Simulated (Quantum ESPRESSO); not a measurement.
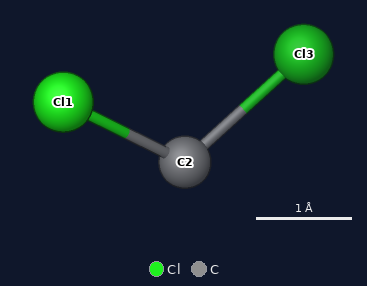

*The structure as given in the input (ball-and-stick view of the molecule without its box, seen at a tilt; atoms are numbered from 1 in the order of the input).*

Run report: CCl₂, projected density-of-states run

- system: CCl₂ (3 atoms in the cell)
- method: Kohn-Sham DFT of a periodic cell, BEEF-vdW, PseudoDojo 0.5 SR PBE standard (Quantum ESPRESSO 7.5)

## Input file
```
&CONTROL
  calculation = 'scf'
  prefix = 'pwscf'
  outdir = './tmp'
  pseudo_dir = './pseudo'
  tprnfor = .true.
  disk_io = 'low'
/
&SYSTEM
  ibrav = 0
  nat = 4
  ntyp = 2
  ecutwfc = 82
  nbnd = 15
  input_dft = 'beef-vdw'
  occupations = 'fixed'
  assume_isolated = 'mt'
/
&ELECTRONS
  conv_thr = 6d-10
  electron_maxstep = 60
  mixing_beta = 0.5
/
ATOMIC_SPECIES
Cl    35.4500 Cl.upf
C     12.0110 C.upf
CELL_PARAMETERS angstrom
  12.0000000000    0.0000000000    0.0000000000
   0.0000000000   11.0000000000    0.0000000000
   0.0000000000    0.0000000000   11.0000000000
ATOMIC_POSITIONS crystal
Cl     0.5938640000    0.4555920000    0.5521540000
C      0.4711130000    0.4347410000    0.4746350000
Cl     0.4078470000    0.5701120000    0.4491550000
K_POINTS gamma
```

Machine: 1 thread of AMD EPYC (Zen 3), 189 GiB of memory available, shared host.

Command:
```bash
OMP_NUM_THREADS=1 pw.x -in pw.in > pw.out
```

## What the program printed
```
This program is part of the open-source Quantum ESPRESSO suite
     for quantum simulation of materials; please cite
         "P. Giannozzi et al., J. Phys.:Condens. Matter 21 395502 (2009);
         "P. Giannozzi et al., J. Phys.:Condens. Matter 29 465901 (2017);
         "P. Giannozzi et al., J. Chem. Phys. 152 154105 (2020);
          URL
     in publications or presentations arising from this work. More details at

 %%%%%%%%%%%%%%%%%%%%%%%%%%%%%%%%%%%%%%%%%%%%%%%%%%%%%%%%%%%%%%%%%%%%%%%%%%%%%%
     Error in routine read_cards (4):
     wrong number of columns in ATOMIC_POSITIONS
 %%%%%%%%%%%%%%%%%%%%%%%%%%%%%%%%%%%%%%%%%%%%%%%%%%%%%%%%%%%%%%%%%%%%%%%%%%%%%%

     stopping ...
```

## What the run reported

| quantity | value |
| --- | --- |
| outcome | refused by the program |

## Diagnosis

Some settings of this run were drawn to be unusual or wrong (nat set to 4). The program refused the input: “read_cards (4): wrong number of columns in ATOMIC_POSITIONS”

The Quantum ESPRESSO run behind this (3 atoms in its input) lasted 0.06 s of wall time on one thread of AMD EPYC (Zen 3). The machine was shared, so the time is rough.
